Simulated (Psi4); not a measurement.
# Single-point calculation, with input and output: CH$_{3}$Cl$_{3}$Si (charge +1) (part 1 of 2)

- system: CH$_{3}$Cl$_{3}$Si, charge +1, multiplicity 2
- method: OMP2/cc-pVDZ, UHF (Psi4 1.11)

The geometry is that of the parent species in another charge or spin state. The geometry comes from this level: PBE0-D4/def2-TZVP.

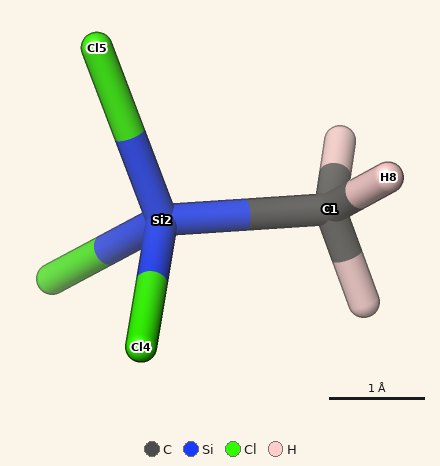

The structure as given in the input (stick view, seen at a tilt; atoms are numbered from 1 in the order of the input). Bond lengths as drawn: Cl–Si 2.04 Å, C–H 1.09 Å and C–Si 1.84 Å.

Input file (ch3cl3si.dat):
```
memory 1600 mb

molecule geom {
  1 2
  C     -0.728900    -0.279600     0.686100
  Si     0.568900     0.197900    -0.528700
  Cl     2.360400    -0.640000    -0.033600
  Cl     0.065900    -0.429500    -2.402200
  Cl     0.801200     2.223000    -0.573800
  H     -0.844500    -1.365200     0.700800
  H     -0.448300     0.061100     1.684800
  H     -1.682600     0.175200     0.410800
  symmetry c1
  no_reorient
  no_com
}

set {
  basis           cc-pVDZ
  reference       uhf
  puream          true
  e_convergence   1e-09
  d_convergence   1e-08
  scf_type        pk
  num_frozen_docc 21
  maxiter         200
}

E, wfn = energy("omp2", return_wfn=True)
print_variables()
```

Machine: 1 thread of Intel Xeon (Sapphire Rapids), 16 GiB of memory available, shared host.

Launched with:
```bash
psi4 -i ch3cl3si.dat -o ch3cl3si.out -n 1
```

The program's output:
```
Psi4 1.11 release

   => Loading Basis Set <=

    Name: CC-PVDZ
    Role: ORBITAL
    Keyword: BASIS

         ---------------------------------------------------------
                                   SCF
                              UHF Reference
                        1 Threads,   1525 MiB Core
         ---------------------------------------------------------

  ==> Geometry <==

    Molecular point group: c1
    Full point group: C1

    Geometry (in Angstrom), charge = 1, multiplicity = 2:

       Center              X                  Y                   Z               Mass
    ------------   -----------------  -----------------  -----------------  -----------------
         C           -0.728900000000    -0.279600000000     0.686100000000    12.000000000000
         SI           0.568900000000     0.197900000000    -0.528700000000    27.976926534650
         CL           2.360400000000    -0.640000000000    -0.033600000000    34.968852682000
         CL           0.065900000000    -0.429500000000    -2.402200000000    34.968852682000
         CL           0.801200000000     2.223000000000    -0.573800000000    34.968852682000
         H           -0.844500000000    -1.365200000000     0.700800000000     1.007825032230
         H           -0.448300000000     0.061100000000     1.684800000000     1.007825032230
         H           -1.682600000000     0.175200000000     0.410800000000     1.007825032230

  Running in c1 symmetry.

  Rotational constants: A =      0.04379  B =      0.03572  C =      0.03572 [cm^-1]
  Rotational constants: A =   1312.64834  B =   1070.74483  C =   1070.71887 [MHz]
  Nuclear repulsion =  440.297333645516005

  Charge       = 1
  Multiplicity = 2
  Electrons    = 73
  Nalpha       = 37
  Nbeta        = 36

  ==> Algorithm <==

  SCF Algorithm Type is PK.
  DIIS enabled.
  MOM disabled.
  Fractional occupation disabled.
  Guess Type is SAD.
  Energy threshold   = 1.00e-09
  Density threshold  = 1.00e-08
  Integral threshold = 1.00e-12

  ==> Primary Basis <==

  Basis Set: CC-PVDZ
    Blend: CC-PVDZ
    Number of shells: 47
    Number of basis functions: 101
    Number of Cartesian functions: 106
    Spherical Harmonics?: true
    Max angular momentum: 2

  ==> Integral Setup <==

  Using in-core PK algorithm.
   Calculation information:
      Number of atoms:                   8
      Number of AO shells:              47
      Number of primitives:            237
      Number of atomic orbitals:       106
      Number of basis functions:       101

      Integral cutoff                 1.00e-12
      Number of threads:                 1

  Performing in-core PK
  Using 26537952 doubles for integral storage.
  We computed 598713 shell quartets total.
  Whereas there are 636756 unique shell quartets.

  ==> DiskJK: Disk-Based J/K Matrices <==

    J tasked:                  Yes
    K tasked:                  Yes
    wK tasked:                  No
    Memory [MiB]:             1144
    Schwarz Cutoff:          1E-12

  Minimum eigenvalue in the overlap matrix is 7.4080968899E-03.
  Reciprocal condition number of the overlap matrix is 1.4560047682E-03.
    Using symmetric orthogonalization.

  ==> Pre-Iterations <==

  SCF Guess: Superposition of Atomic Densities via on-the-fly atomic UHF (no occupation information).

   -------------------------
    Irrep   Nso     Nmo
   -------------------------
     A        101     101
   -------------------------
    Total     101     101
   -------------------------

  ==> Iterations <==

                        Total Energy        Delta E     RMS |[F,P]|

   @UHF iter SAD: -1707.03612343476175   -1.70704e+03   0.00000e+00
   @UHF iter   1: -1706.70376304182446    3.32360e-01   3.71279e-03 ADIIS/DIIS
   @UHF iter   2: -1706.78385959808816   -8.00966e-02   1.62742e-03 ADIIS/DIIS
   @UHF iter   3: -1706.79981184560984   -1.59522e-02   3.57802e-04 ADIIS/DIIS
   @UHF iter   4: -1706.80149651079864   -1.68467e-03   1.01492e-04 ADIIS/DIIS
   @UHF iter   5: -1706.80162847629708   -1.31965e-04   4.24243e-05 DIIS
   @UHF iter   6: -1706.80165619326817   -2.77170e-05   1.24600e-05 DIIS
   @UHF iter   7: -1706.80165897876827   -2.78550e-06   3.13145e-06 DIIS
   @UHF iter   8: -1706.80165916878991   -1.90022e-07   1.04986e-06 DIIS
   @UHF iter   9: -1706.80165920610830   -3.73184e-08   7.80703e-07 DIIS
   @UHF iter  10: -1706.80165923251889   -2.64106e-08   8.60221e-07 DIIS
   @UHF iter  11: -1706.80165917019963    6.23193e-08   5.59668e-07 DIIS
   @UHF iter  12: -1706.80165913981955    3.03801e-08   1.66334e-07 DIIS
   @UHF iter  13: -1706.80165913919268    6.26869e-10   4.41160e-08 DIIS
   @UHF iter  14: -1706.80165913923997   -4.72937e-11   2.17839e-08 DIIS
   @UHF iter  15: -1706.80165913924679   -6.82121e-12   1.30233e-08 DIIS
   @UHF iter  16: -1706.80165913925384   -7.04858e-12   9.96926e-09 DIIS
  Energy and wave function converged.

  ==> Post-Iterations <==

   @Spin Contamination Metric:   3.388244381E-02
   @S^2 Expected:                7.500000000E-01
   @S^2 Observed:                7.838824438E-01
   @S   Expected:                5.000000000E-01
   @S   Observed:                5.000000000E-01

    Orbital Energies [Eh]
    ---------------------

    Alpha Occupied:

       1A   -105.098109     2A   -105.098101     3A   -105.098052
       4A    -69.112788     5A    -11.413826     6A    -10.824973
       7A    -10.824964     8A    -10.824913     9A     -8.298364
      10A     -8.298357    11A     -8.298302    12A     -8.289514
      13A     -8.289507    14A     -8.289456    15A     -8.286918
      16A     -8.286910    17A     -8.286860    18A     -6.453024
      19A     -4.559535    20A     -4.559534    21A     -4.557308
      22A     -1.396812    23A     -1.356302    24A     -1.356259
      25A     -1.149368    26A     -0.920084    27A     -0.815086
      28A     -0.815082    29A     -0.769866    30A     -0.757357
      31A     -0.757339    32A     -0.740258    33A     -0.740250
      34A     -0.724810    35A     -0.704274    36A     -0.704247
      37A     -0.660817

    Alpha Virtual:

      38A     -0.050358    39A     -0.017327    40A     -0.017312
      41A      0.020847    42A      0.066359    43A      0.085157
      44A      0.085160    45A      0.196861    46A      0.221299
      47A      0.221300    48A      0.261001    49A      0.261008
      50A      0.301280    51A      0.333961    52A      0.333975
      53A      0.417128    54A      0.462908    55A      0.462927
      56A      0.504544    57A      0.537987    58A      0.538001
      59A      0.582056    60A      0.618453    61A      0.618468
      62A      0.639586    63A      0.658112    64A      0.658125
      65A      0.686206    66A      0.707333    67A      0.712597
      68A      0.712600    69A      0.730035    70A      0.730048
      71A      0.748247    72A      0.767281    73A      0.767285
      74A      0.770393    75A      0.825598    76A      0.825606
      77A      0.873999    78A      0.878275    79A      0.878283
      80A      0.911451    81A      1.025382    82A      1.025387
      83A      1.040404    84A      1.205212    85A      1.222925
      86A      1.222967    87A      1.340791    88A      1.340798
      89A      1.367287    90A      1.493332    91A      1.714967
      92A      1.728233    93A      1.728264    94A      1.837470
      95A      1.837501    96A      2.043305    97A      2.245084
      98A      2.245115    99A      2.581158   100A      2.615804
     101A      2.615871

    Beta Occupied:

       1A   -105.092718     2A   -105.092711     3A   -105.092664
       4A    -69.113201     5A    -11.413945     6A    -10.819412
       7A    -10.819395     8A    -10.819348     9A     -8.286584
      10A     -8.286577    11A     -8.286528    12A     -8.283809
      13A     -8.283802    14A     -8.283753    15A     -8.275919
      16A     -8.275912    17A     -8.275867    18A     -6.453664
      19A     -4.560546    20A     -4.560545    21A     -4.557783
      22A     -1.361225    23A     -1.308586    24A     -1.308557
      25A     -1.148403    26A     -0.911405    27A     -0.798031
      28A     -0.798007    29A     -0.764143    30A     -0.743384
      31A     -0.743376    32A     -0.699389    33A     -0.699360
      34A     -0.656389    35A     -0.619254    36A     -0.619244

    Beta Virtual:

      37A     -0.403797    38A     -0.044345    39A     -0.007585
      40A     -0.007573    41A      0.019820    42A      0.065377
      43A      0.086813    44A      0.086816    45A      0.192878
      46A      0.220451    47A      0.220454    48A      0.269099
      49A      0.269107    50A      0.300550    51A      0.337804
      52A      0.337817    53A      0.418410    54A      0.470965
      55A      0.470987    56A      0.508249    57A      0.562901
      58A      0.562910    59A      0.621062    60A      0.626448
      61A      0.626465    62A      0.644094    63A      0.665823
      64A      0.665836    65A      0.711398    66A      0.742725
      67A      0.742735    68A      0.748099    69A      0.756557
      70A      0.756579    71A      0.771333    72A      0.784580
      73A      0.784584    74A      0.787339    75A      0.839301
      76A      0.839310    77A      0.883836    78A      0.883844
      79A      0.888917    80A      0.914466    81A      1.042526
      82A      1.045562    83A      1.045565    84A      1.207066
      85A      1.224008    86A      1.224051    87A      1.351291
      88A      1.351301    89A      1.375358    90A      1.493224
      91A      1.714631    92A      1.728302    93A      1.728333
      94A      1.837445    95A      1.837476    96A      2.043207
      97A      2.244954    98A      2.244986    99A      2.581021
     100A      2.615712   101A      2.615779

    Final Occupation by Irrep:
              A
    DOCC [    36 ]
    SOCC [     1 ]
    NA   [    37 ]
    NB   [    36 ]

  @UHF Final Energy: -1706.80165913925384

   => Energetics <=

    Nuclear Repulsion Energy =            440.2973336455160052
    One-Electron Energy =               -3220.6670252721810357
    Two-Electron Energy =                1073.5680324874110738
    Total Energy =                      -1706.8016591392538430

  UHF NO Occupations:
  HONO-2 :   35  A 1.9924617
  HONO-1 :   36  A 1.9924566
  HONO-0 :   37  A 1.0000000
  LUNO+0 :   38  A 0.0075434
  LUNO+1 :   39  A 0.0075383
  LUNO+2 :   40  A 0.0005591
  LUNO+3 :   41  A 0.0005588

Computation Completed

Properties will be evaluated at   0.000000,   0.000000,   0.000000 [a0]

Properties computed using the SCF density matrix

 Multipole Moments:

 ------------------------------------------------------------------------------------
     Multipole            Electronic (a.u.)      Nuclear  (a.u.)        Total (a.u.)
 ------------------------------------------------------------------------------------

 L = 1.  Multiply by 2.5417464519 to convert [e a0] to [Debye]
 Dipole X            :       -103.7522165          104.8482415            1.0960251
 Dipole Y            :        -36.6075218           36.9887433            0.3812215
 Dipole Z            :         96.5892784          -97.6081338           -1.0188554
 Magnitude           :                                                    1.5442368

 ------------------------------------------------------------------------------------

	total time  =         23 seconds =       0.38 minutes
  Constructing Basis Sets for DFOCC...

   => Loading Basis Set <=

    Name: (CC-PVDZ AUX)
    Role: JKFIT
    Keyword: DF_BASIS_SCF

   => Loading Basis Set <=

    Name: (CC-PVDZ AUX)
    Role: RIFIT
    Keyword: DF_BASIS_CC

  Module DFOCC Options:
  ----------------------------------------------------------------------------
  ACTIVE                        => (empty)
  BASIS_RELATIVISTIC            => (empty)
  BENCH                         => (empty)
  CC_DIIS_MAX_VECS              => (empty)
  CC_DIIS_MIN_VECS              => (empty)
  CC_LAMBDA                     => (empty)
  CC_MAXITER                    => (empty)
  CC_TYPE                       => (empty)
  CHOLESKY                      => FALSE           !
  CHOLESKY_TOLERANCE            => (empty)
  CI_TYPE                       => (empty)
  COMPUT_S2                     => (empty)
  CUBEPROP_BASIS_FUNCTIONS      => (empty)
  CUBEPROP_FILEPATH             => (empty)
  CUBEPROP_ISOCONTOUR_THRESHOLD => (empty)
  CUBEPROP_ORBITALS             => (empty)
  CUBEPROP_TASKS                => (empty)
  CUBIC_BASIS_TOLERANCE         => (empty)
  CUBIC_BLOCK_MAX_POINTS        => (empty)
  CUBIC_GRID_OVERAGE            => (empty)
  CUBIC_GRID_SPACING            => (empty)
  CUTOFF                        => (empty)
  DDX                           => (empty)
  DEBUG                         => (empty)
  DERTYPE                       => (empty)
  DF_BASIS_CC                   => (empty)
  DIE_IF_NOT_CONVERGED          => (empty)
  DKH_ORDER                     => (empty)
  DOCC                          => (empty)
  DO_DIIS                       => (empty)
  DO_LEVEL_SHIFT                => (empty)
  DO_SCS                        => FALSE           !
  DO_SOS                        => FALSE           !
  E3_SCALE                      => (empty)
  EKT_IP                        => (empty)
  EXTERNAL_POTENTIAL_SYMMETRY   => (empty)
  E_CONVERGENCE                 => 1e-09           !
  FREEZE_CORE                   => (empty)
  FREEZE_CORE_POLICY            => (empty)
  FROZEN_DOCC                   => (empty)
  FROZEN_UOCC                   => (empty)
  HESS_TYPE                     => (empty)
  INTEGRAL_CUTOFF               => (empty)
  INTEGRAL_PACKAGE              => (empty)
  LEVEL_SHIFT                   => (empty)
  LINEQ_SOLVER                  => (empty)
  LITERAL_CFOUR                 => (empty)
```

Timing: the Psi4 run behind this (8 atoms in its input) took 90 s of wall time on one thread of Intel Xeon Platinum 8488C (Sapphire Rapids). The machine was shared with other jobs.
